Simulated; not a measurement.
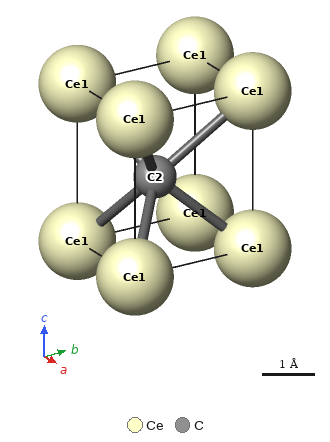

The starting structure (ball-and-stick view of the cell of the calculation, seen slightly off an axis; atoms are numbered from 1 in the order of the input). An atom can appear more than once, as a periodic image. Near neighbours in the periodic cell (some may lie outside the picture): Ce has 6 C at 2.53 Å; C has 6 Ce at 2.53 Å.

## Geometry relaxation of CeC

CeC (P-6m2, 2 atoms in the cell), computed with DFT PBEsol, scalar-relativistic, plane waves, PAW, no spin polarisation.

The structure was built on a prototype by a generator; it need not be a known phase. Figures and captions count atoms from 1; the log counts them from 0 in places.

### The input
```yaml
crystal:
  lattice:
    - [3.4492239752, 0.0, 0.0]
    - [-1.7246119876, 2.9871155858, 0.0]
    - [0.0, 0.0, 3.1083709357]
  atoms:
    - { symbol: Ce, position: [0.0, 0.0, 0.0] }
    - { symbol: C, position: [0.6666666667, 0.3333333333, 0.5] }
basis:
  ecutwfc: 420
  ecutrho_ratio: 4
kpoints:
  mp_grid: { grid: [12, 12, 12] }
hamiltonian:
  xc: pbesol
scf:
  occupations: { method: gaussian, width: 0.05 }
output:
  forces: true
  stress: true
  eigenvalues: true
relax:
  f_tol: 0.01
  max_steps: 30
  cell: { stress_tol: 0.04 }
```

Hardware: 4 threads of Intel Xeon (Sapphire Rapids), 16 GiB of memory available, shared host.

Launch command:
```bash
dft run input.yaml --threads 4 --pin off --max-ram 9216MiB --backend cpu --events-out ev --progress --plain --runs-dir out
```

### Log
```
band count auto-derived: 18 (N_el = 16.0; filled up to band 8; 12 by the electrons, moments and atoms)
Engine: dft, x86_64-unknown-linux-gnu
Pseudopotentials: kind: paw
Pseudopotential: Ce, paw, valence charge 12, recommended cutoff 420 eV (normal), Ce.paw
Pseudopotential: C, paw, valence charge 4, recommended cutoff 420 eV (normal), C.paw
Functional definition: PBEsol
  exchange = pbesol_x
  correlation = pbesol_c
Crystal: 2 atoms, lattice volume = 32.026 Å³
Basis set: ecut = 420 eV, 635 PW (Γ), exchange–correlation on 48×48×48 points (8 copies of the dense FFT grid, shifted against one another)
Bands: 18, of which v1, the nominal top of the filled ones, is band 8 counted from 1 (7 counted from 0)
Symmetry: 12 space group operations
Space group: P-6m2 (ITA 187), of the structure as read, at distance tolerance 3.2e-5 Å
k-points: 133 of 1728 (time reversal used)
Non-local potential: Ce, projectors of the file, l = 0: 3, l = 1: 2, l = 2: 2, l = 3: 3
Non-local potential: C, projectors of the file, l = 0: 2, l = 1: 2, l = 2: 1
PAW form: soft (Blöchl's): semilocal exchange-correlation on the pseudo side does not see the compensation charge
PAW frozen core: Ce, regenerated for the run's functional, and the local potential with it (the file was generated under x = pbe(κ = 0.804, μ = 0.2195149727645171), c = pbe(β = 0.06672455060314922))
PAW frozen core: C, regenerated for the run's functional, and the local potential with it (the file was generated under x = pbe(κ = 0.804, μ = 0.2195149727645171), c = pbe(β = 0.06672455060314922))
PAW one-centre angular grid: Ce, 590 points (default); XC on 64 Gauss nodes
PAW one-centre angular grid: C, 110 points (default); XC on 64 Gauss nodes
Initial density: superposition of atomic densities (neutral atoms: chi_scale 0, normalization atom), corrected by the library's trained network
Initial wavefunctions: pseudopotential atomic-orbital guess
Functional: x = pbesol(κ = 0.804, μ = 0.12345679012345678), c = pbesol(β = 0.046)
SCF iter   1: F=—  HF=-6731.224762 eV  |F-HF|=—  |Δ(HF+E_count)|=         —  Δρ=1.53e-2  dr2=6.62e-2  ethr=1.77e-3  ⟨swp⟩=6.0  Hψ=13379  notcnv=0
preconditioner: auto → none  [metal: Δε(μ)=0.014 eV  Ē_g=11.266 eV  σ=0.050 eV  W_gap=0.16  n_scr=8 (ndim 8)  ℏωp=24.6 eV  f_vac=0.005  D(μ)=1.17/eV (n_scr^D=8)  sad-step TF]
SCF iter   2: F=—  HF=-6731.221936 eV  |F-HF|=—  |Δ(HF+E_count)|=   2.83e-3  Δρ=1.06e-2  dr2=3.59e-2  ethr=4.14e-4  ⟨swp⟩=2.0  Hψ=3749  notcnv=0  defer=3
SCF iter   3: F=—  HF=-6731.219024 eV  |F-HF|=—  |Δ(HF+E_count)|=   2.91e-3  Δρ=1.74e-3  dr2=9.39e-4  ethr=2.24e-4  ⟨swp⟩=2.3  Hψ=3042  notcnv=0  defer=9
SCF iter   4: F=—  HF=-6731.218829 eV  |F-HF|=—  |Δ(HF+E_count)|=   1.96e-4  Δρ=7.57e-4  dr2=1.99e-4  ethr=5.87e-6  ⟨swp⟩=2.3  Hψ=4171  notcnv=0  defer=9
SCF iter   5: F=—  HF=-6731.218786 eV  |F-HF|=—  |Δ(HF+E_count)|=   4.30e-5  Δρ=8.28e-5  dr2=1.80e-6  ethr=1.24e-6  ⟨swp⟩=2.1  Hψ=3049  notcnv=0  defer=9
SCF iter   6: F=—  HF=-6731.218784 eV  |F-HF|=—  |Δ(HF+E_count)|=   2.15e-6  Δρ=1.55e-5  dr2=4.79e-8  ethr=6.25e-10  ⟨swp⟩=7.7  Hψ=11722  notcnv=0
SCF iter   7: F=-6731.218784 eV  HF=-6731.218784 eV  |F-HF|=1.09e-9  |Δ(HF+E_count)|=   7.19e-9  Δρ=2.84e-6  dr2=1.89e-9  ethr=2.99e-10  ⟨swp⟩=3.1  Hψ=7151  notcnv=0
SCF 1 converged in 7 iterations: F = -6731.218784 eV  dr2 = 1.89e-9
  greatest PAW one-centre occupation: 0.984 electrons in one spin orbital (limit 2), on the Ce atom at site 0 (counted from 0), in its partial waves of l = 0
relax step   1: F+E_penalty+E_count = -6731.21878354 eV  Δ(F+E_penalty+E_count) = +0.000e0 eV  max|allowed force component| = 1.110e-16 eV/Å  Δτ_max = 0.0000 Å  P = +0.060 GPa  Ω = 32.026 Å³  (7 SCF iters, dr2 threshold 1.00e-7 eV, accepted)
Crystal: 2 atoms, lattice volume = 32.058 Å³
Initial density: handed on by an earlier stage of this run
Initial wavefunctions: those handed on with the density
iter 1 solved again at ethr=4.85e-7 eV; its pass at ethr=3.10e-3 eV (dr2=7.76e-5 eV) is discarded
SCF iter   1: F=—  HF=-6731.218760 eV  |F-HF|=—  |Δ(HF+E_count)|=         —  Δρ=4.43e-4  dr2=7.92e-5  ethr=4.85e-7  ⟨swp⟩=1.0  Hψ=12212  notcnv=0
preconditioner: auto → none  [metal: Δε(μ)=0.002 eV  Ē_g=11.305 eV  σ=0.050 eV  W_gap=0.02  n_scr=8 (ndim 8)  ℏωp=24.5 eV  f_vac=0.005  D(μ)=0.98/eV (n_scr^D=8)]
SCF iter   2: F=—  HF=-6731.218753 eV  |F-HF|=—  |Δ(HF+E_count)|=   6.99e-6  Δρ=2.15e-4  dr2=1.67e-5  ethr=4.85e-7  ⟨swp⟩=1.0  Hψ=2394  notcnv=0
SCF iter   3: F=—  HF=-6731.218752 eV  |F-HF|=—  |Δ(HF+E_count)|=   1.38e-6  Δρ=3.35e-5  dr2=4.67e-7  ethr=1.04e-7  ⟨swp⟩=1.0  Hψ=2394  notcnv=0
iter 4 did not close the SCF: its close was put off for the readings that it lacked (scf_convergence_deferred on its scf_iter line)
SCF iter   4: F=-6731.218751 eV  HF=-6731.218751 eV  |F-HF|=6.37e-9  |Δ(HF+E_count)|=   6.54e-8  Δρ=4.97e-6  dr2=7.18e-9  ethr=2.92e-9  ⟨swp⟩=1.5  Hψ=2473  notcnv=0
iter 5 did not close the SCF: its close was put off for the readings that it lacked (scf_convergence_deferred on its scf_iter line)
SCF iter   5: F=-6731.218751 eV  HF=-6731.218751 eV  |F-HF|=3.17e-10  |Δ(HF+E_count)|=   1.90e-9  Δρ=1.40e-6  dr2=5.01e-10  ethr=4.49e-11  ⟨swp⟩=2.2  Hψ=3364  notcnv=0
SCF iter   6: F=-6731.218751 eV  HF=-6731.218751 eV  |F-HF|=4.55e-12  |Δ(HF+E_count)|=  1.36e-10  Δρ=2.69e-7  dr2=7.92e-12  ethr=3.13e-12  ⟨swp⟩=1.9  Hψ=6715  notcnv=0
SCF 2 converged in 6 iterations: F = -6731.218751 eV  dr2 = 7.92e-12
relax step   2: F+E_penalty+E_count = -6731.21875145 eV  Δ(F+E_penalty+E_count) = +3.209e-5 eV  max|allowed force component| = 1.480e-16 eV/Å  Δτ_max = 0.0000 Å  P = -0.066 GPa  Ω = 32.058 Å³  energy of the carried Pulay correction = -3.101e-5 eV  (6 SCF iters, dr2 threshold 1.90e-8 eV, rejected (line search))
Crystal: 2 atoms, lattice volume = 32.042 Å³
iter 1 solved again at ethr=1.20e-7 eV; its pass at ethr=3.10e-3 eV (dr2=1.92e-5 eV) is discarded
SCF iter   1: F=—  HF=-6731.218775 eV  |F-HF|=—  |Δ(HF+E_count)|=         —  Δρ=2.21e-4  dr2=1.96e-5  ethr=1.20e-7  ⟨swp⟩=1.0  Hψ=12202  notcnv=0
preconditioner: auto → none  [metal: Δε(μ)=0.005 eV  Ē_g=11.310 eV  σ=0.050 eV  W_gap=0.06  n_scr=8 (ndim 8)  ℏωp=24.5 eV  f_vac=0.005  D(μ)=0.99/eV (n_scr^D=8)]
SCF iter   2: F=—  HF=-6731.218772 eV  |F-HF|=—  |Δ(HF+E_count)|=   2.69e-6  Δρ=1.06e-4  dr2=4.03e-6  ethr=1.20e-7  ⟨swp⟩=1.0  Hψ=2394  notcnv=0
SCF iter   3: F=—  HF=-6731.218771 eV  |F-HF|=—  |Δ(HF+E_count)|=   6.72e-7  Δρ=1.79e-5  dr2=1.30e-7  ethr=2.52e-8  ⟨swp⟩=1.0  Hψ=2394  notcnv=0
SCF iter   4: F=—  HF=-6731.218771 eV  |F-HF|=—  |Δ(HF+E_count)|=   2.93e-7  Δρ=2.58e-6  dr2=1.96e-9  ethr=8.10e-10  ⟨swp⟩=1.5  Hψ=2469  notcnv=0
SCF iter   5: F=—  HF=-6731.218771 eV  |F-HF|=—  |Δ(HF+E_count)|=  6.08e-10  Δρ=6.73e-7  dr2=1.11e-10  ethr=1.23e-11  ⟨swp⟩=2.2  Hψ=3376  notcnv=0
SCF iter   6: F=-6731.218771 eV  HF=-6731.218771 eV  |F-HF|=2.73e-12  |Δ(HF+E_count)|=  2.73e-11  Δρ=1.31e-7  dr2=1.78e-12  ethr=1.00e-12  ⟨swp⟩=6.0  Hψ=8249  notcnv=0
SCF 3 converged in 6 iterations: F = -6731.218771 eV  dr2 = 1.78e-12
relax step   3: F+E_penalty+E_count = -6731.21877144 eV  Δ(F+E_penalty+E_count) = +1.210e-5 eV  max|allowed force component| = 3.331e-16 eV/Å  Δτ_max = 0.0000 Å  P = -0.002 GPa  Ω = 32.042 Å³  energy of the carried Pulay correction = -1.537e-5 eV  (6 SCF iters, accepted)
Initial wavefunctions: pseudopotential atomic-orbital guess (no wavefunctions were taken with the density)
iter 1 solved again at ethr=7.02e-9 eV; its pass at ethr=3.10e-3 eV (dr2=1.12e-6 eV) is discarded
SCF iter   1: F=—  HF=-6731.218791 eV  |F-HF|=—  |Δ(HF+E_count)|=         —  Δρ=1.77e-6  dr2=1.69e-10  ethr=7.02e-9  ⟨swp⟩=4.1  Hψ=19643  notcnv=0
preconditioner: auto → none  [metal: Δε(μ)=0.004 eV  Ē_g=11.309 eV  σ=0.050 eV  W_gap=0.05  n_scr=8 (ndim 8)  ℏωp=24.5 eV  f_vac=0.005  D(μ)=0.99/eV (n_scr^D=8)]
SCF iter   2: F=—  HF=-6731.218790 eV  |F-HF|=—  |Δ(HF+E_count)|=   9.65e-7  Δρ=9.99e-7  dr2=8.36e-11  ethr=1.06e-12  ⟨swp⟩=3.2  Hψ=4243  notcnv=0
iter 3 did not close the SCF: its close was put off for the readings that it lacked (scf_convergence_deferred on its scf_iter line)
SCF iter   3: F=-6731.218790 eV  HF=-6731.218790 eV  |F-HF|=0.00e0  |Δ(HF+E_count)|=  5.82e-11  Δρ=3.75e-7  dr2=1.16e-11  ethr=1.00e-12  ⟨swp⟩=1.0  Hψ=2394  notcnv=0
iter 4 did not close the SCF: its close was put off for the readings that it lacked (scf_convergence_deferred on its scf_iter line)
SCF iter   4: F=-6731.218790 eV  HF=-6731.218790 eV  |F-HF|=1.82e-12  |Δ(HF+E_count)|=  6.37e-12  Δρ=6.51e-8  dr2=1.39e-12  ethr=1.00e-12  ⟨swp⟩=1.0  Hψ=2394  notcnv=0
iter 5 did not close the SCF: its close was put off for the readings that it lacked (scf_convergence_deferred on its scf_iter line)
SCF iter   5: F=-6731.218790 eV  HF=-6731.218790 eV  |F-HF|=9.09e-13  |Δ(HF+E_count)|=  3.64e-12  Δρ=2.15e-8  dr2=1.16e-13  ethr=1.00e-12  ⟨swp⟩=1.0  Hψ=2394  notcnv=0
iter 6 did not close the SCF: its close was put off for the readings that it lacked (scf_convergence_deferred on its scf_iter line)
SCF iter   6: F=-6731.218790 eV  HF=-6731.218790 eV  |F-HF|=3.64e-12  |Δ(HF+E_count)|=  6.37e-12  Δρ=1.21e-8  dr2=4.11e-14  ethr=1.00e-12  ⟨swp⟩=1.0  Hψ=2394  notcnv=0
SCF iter   7: F=-6731.218790 eV  HF=-6731.218790 eV  |F-HF|=9.09e-13  |Δ(HF+E_count)|=  5.46e-12  Δρ=2.19e-9  dr2=1.16e-15  ethr=1.00e-12  ⟨swp⟩=3.0  Hψ=7338  notcnv=0
SCF 4 converged in 7 iterations: F = -6731.218790 eV  dr2 = 1.16e-15
relax step   4: F+E_penalty+E_count = -6731.21878974 eV  Δ(F+E_penalty+E_count) = -1.830e-5 eV  max|allowed force component| = 3.331e-16 eV/Å  Δτ_max = 0.0000 Å  P = -0.001 GPa  Ω = 32.042 Å³  stress off target by 3.59e-3 GPa  SCF on the basis re-selected at this cell (its energy is not comparable with the rows above)  (7 SCF iters)
```

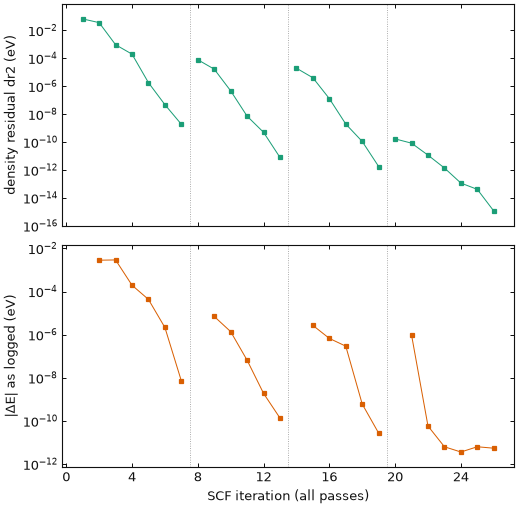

Convergence of the self-consistent field: density residual dr2 and size of the energy change against the SCF iteration. The dotted lines part the SCF passes of the relaxation: geometry steps, rejected trials and re-solves on a re-selected basis. The passes take 7, 6, 6 and 7 iterations.

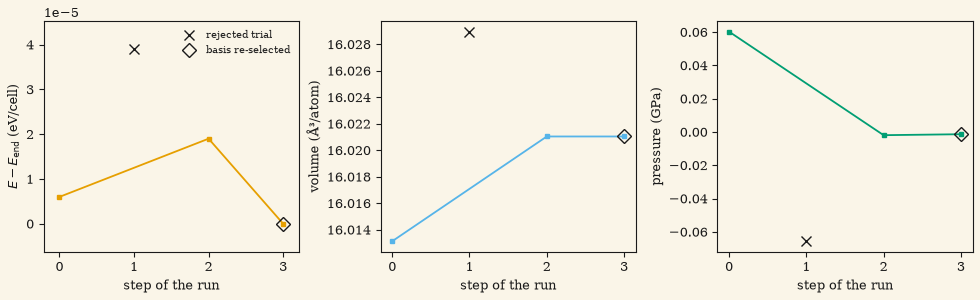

Progress of the relaxation, step by step (the first geometry is step 0 here and step 1 in the log). Over 2 geometry steps the energy rises by next to nothing (0.0 meV per cell of the calculation). All forces vanish by symmetry, so only the cell relaxes. The pressure goes from 0.06 to 0.00 GPa. The line search rejected the trial step at point 1 (counted from 0) and went back. The atoms keep their places relative to the cell (all moves are under 0.005 Å). The space group stays P-6m2 (No. 187). A last SCF at the same geometry on a re-selected plane-wave basis shifts the energy by next to nothing (0.0 meV per cell of the calculation).

```
basis re-selected at this cell: Δ(F+E_penalty+E_count) = -1.830e-5 eV, ΔP = +0.001 GPa vs the last step (what re-selecting the basis moved, of the pressure what is left beyond the Pulay correction that the steps carried, after the strain that the cell walked since its last selection, with what the two solves' SCF thresholds leave and, on support functions, any second-order correction that the steps lacked; it is no measure of the basis error at this ecutwfc). This SCF's stress stands 3.59e-3 GPa from its target on what of the cell is left free (relax.cell.stress_tol is 4.00e-2 GPa) and its largest allowed force component is 3.33e-16 eV/Å (relax.f_tol is 1.00e-2 eV/Å): within both
SCF converged after 7 iterations
Free energy (F): -6731.218790 eV
Harris-Foulkes:  -6731.218790 eV  (|F-HF|=9.09e-13)
Internal energy: -6731.217553 eV  (E = F + TS)
E sigma→0 (E₀):  -6731.218171 eV
Entropy (-TS):   -0.001237 eV (-0.619 meV/atom)
Fermi energy:    14.918614 eV
--- Per-component energies (eV) ---
  E_band       = 43.391249
  E_kinetic    = 465.940359
  E_local      = -347.326892  (includes V_loc(G=0)·N_el)
  E_nonlocal   = -21.212590
  E_hartree    = 113.454592
  E_xc         = -273.270925
  E_vxc        = -311.460406  (∫ρ·V_xc dr)
  E_paw        = -5480.676774  (= ΣΔE_a)
  E_vpaw       = 30.541589  (= ΣTr[D̂ρ^β])
  E_aug_tail   = 0.000005  (compensation charges beyond the density's cutoff)
  E_ewald      = -1188.372723
  E_core_change = 0.247396  (= ΣΔE_core)
  E_smearing   = -0.001237  (= −TS)
  E_closure    = 0.000000  (closes the sum)
  Σ components = -6731.218790   (vs F -6731.218790, Δ=0.00e0)
--- Forces (eV/Å), atoms counted from 1 ---
  atom   1  Ce     0.00000000    -0.00000000     0.00000000
  atom   2  C      0.00000000     0.00000000    -0.00000000
  max |Σ_I F_I| component: 3.70e-16 eV/Å
--- Stress (GPa, compression-positive) ---
       -0.003590       0.000000      -0.000000
        0.000000      -0.003590      -0.000000
       -0.000000      -0.000000       0.003209
  P = ⅓ Tr σ = -0.0013 GPa (-0.013 kbar)
--- Band table (eV; the first three rows and the last of 133) ---
  k-point 0: bands = ["-19.3295", "-1.1933", "-1.1933", "-0.8055", "5.3477", "13.4669", "13.4669", "14.0286", "15.0376", "15.1379", "15.7395", "15.7395", "15.8731", "15.8731", "16.0975", "17.9931", "20.6982", "22.1508"]
  k-point 1: bands = ["-19.3042", "-1.1698", "-1.1698", "-1.0926", "5.5776", "13.4865", "13.4865", "14.1766", "14.9492", "15.1217", "15.7407", "15.7407", "15.9237", "15.9237", "16.0980", "18.0129", "20.8495", "21.1306"]
  k-point 2: bands = ["-19.2339", "-1.7843", "-1.1047", "-1.1047", "6.1319", "13.5341", "13.5341", "14.1220", "14.8835", "15.2195", "15.7596", "15.7596", "16.0648", "16.0648", "16.0995", "18.3157", "19.8698", "19.8698"]
  k-point 132: bands = ["-18.6288", "-3.1143", "-2.2559", "-2.0349", "5.7323", "10.5938", "13.5634", "15.4596", "15.5049", "15.7001", "15.9114", "15.9553", "16.0255", "16.1013", "16.6676", "18.3613", "22.2063", "23.5746"]
--- Relaxed structure (3 steps of the walk, 2 accepted, 1 SCFs on fresh bases) ---
  F+E_penalty+E_count = -6731.21878974 eV   max|allowed force component| = 3.331e-16 eV/Å   (the final SCF, on the basis selected at the relaxed cell)
  cell:  # Å, volume = 32.0421 Å³
    - [3.4496465086106447, 0.0, -1.3945535692763732e-33]
    - [-1.7248232543053224, 2.987481510533113, 2.0512509449745637e-20]
    - [-1.2567434919362076e-33, 2.1345169398285297e-20, 3.109143718259235]
  atoms:
    - { symbol: Ce, position: [-3.700743415524894e-17, 3.2667115721407766e-33, -4.853491279873875e-34] }
    - { symbol: C, position: [0.6666666666666667, 0.33333333333333337, 0.5] }
```

### Trajectory as extended XYZ (Å, eV, eV/Å), 4 frames, from step=1 to step=4
```
2
Lattice="3.4492 0.0000 0.0000 -1.7246 2.9871 0.0000 0.0000 0.0000 3.1084" Properties=species:S:1:pos:R:3:forces:R:3 step=1 energy=-6731.21878 pressure_GPa=0.06
Ce    0.0000    0.0000    0.0000    0.0000   0.0000   0.0000
C     1.7246    0.9957    1.5542    0.0000   0.0000   0.0000
2
Lattice="3.4499 0.0000 0.0000 -1.7249 2.9877 0.0000 0.0000 0.0000 3.1102" Properties=species:S:1:pos:R:3:forces:R:3 step=2 energy=-6731.21875 pressure_GPa=-0.07 accepted=F
Ce    0.0000    0.0000    0.0000    0.0000   0.0000   0.0000
C     1.7249    0.9959    1.5551    0.0000   0.0000   0.0000
2
Lattice="3.4496 0.0000 0.0000 -1.7248 2.9875 0.0000 0.0000 0.0000 3.1091" Properties=species:S:1:pos:R:3:forces:R:3 step=3 energy=-6731.21877 pressure_GPa=-0.00
Ce    0.0000    0.0000    0.0000    0.0000   0.0000   0.0000
C     1.7248    0.9958    1.5546    0.0000   0.0000   0.0000
2
Lattice="3.4496 0.0000 0.0000 -1.7248 2.9875 0.0000 0.0000 0.0000 3.1091" Properties=species:S:1:pos:R:3:forces:R:3 step=4 energy=-6731.21879 pressure_GPa=-0.00
Ce    0.0000    0.0000    0.0000    0.0000   0.0000   0.0000
C     1.7248    0.9958    1.5546    0.0000   0.0000   0.0000
```

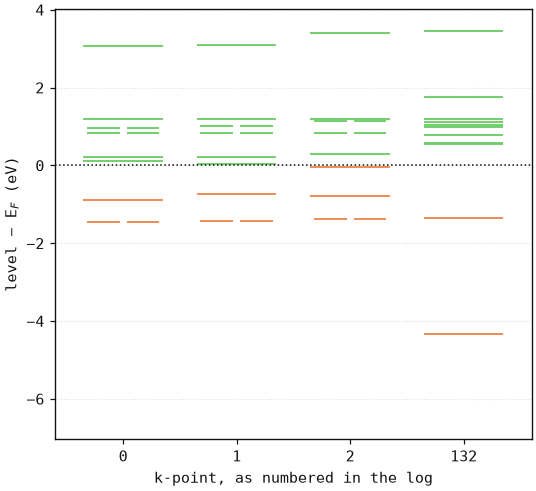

Kohn–Sham levels near the Fermi level (dotted) at the few k-points that the log prints; levels within 0.02 eV of each other stand side by side. The system is metallic on the full mesh.

### Key numbers

| quantity | value |
| --- | --- |
| outcome | converged |
| space group (tolerance 0.01 Å) | P-6m2 (187) |
| electrons treated | 16 |
| free energy | −6731.2188 eV |
| Fermi energy | 14.919 eV |
| gap on the k-point mesh | none (metallic) |
| pressure | 0.00 GPa |
| final volume | 32.04 Å³ |
| largest force (length of the vector) at the end | under 0.001 eV/Å |
| final cell | a = 3.450 Å, b = 3.450 Å, c = 3.109 Å, α = 90.00°, β = 90.00°, γ = 120.00° |
| wall time | 12 s (CPU time 38 s) |
| peak memory | 0.51 GiB |

The f shell of Ce is treated without spin polarisation, U or localised f states, so volume, moduli and energies can differ much from those of the real material.
